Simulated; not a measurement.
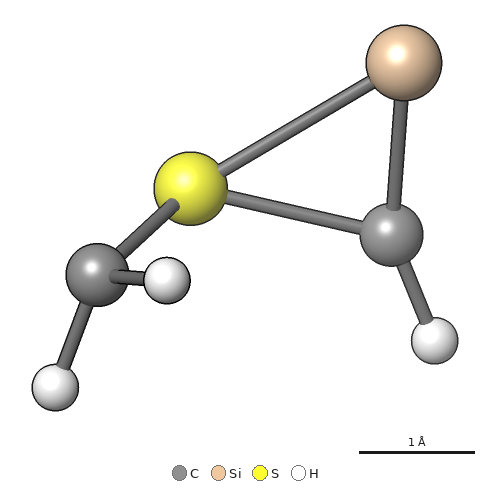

A ball-and-stick model of a molecule. Every bond is drawn as one stick, whatever its order.

The species has charge −1 and is a spin singlet. The geometry was computed by an optimisation with PBE0-D4/def2-TZVPD. No frequency run is at hand to confirm it as a minimum.

Identify the structure.

The species is C₂H₃SSi⁻. The point group is C1. Coordination, clear cases only: 1 C trigonal pyramidal; 1 S trigonal pyramidal.

Time and hardware: the PBE0-D4/def2-TZVPD run behind this (7 atoms in its input) took 95 s of wall time on 2 threads of Arm Neoverse V2. The host was shared with other jobs. The program was a development build.
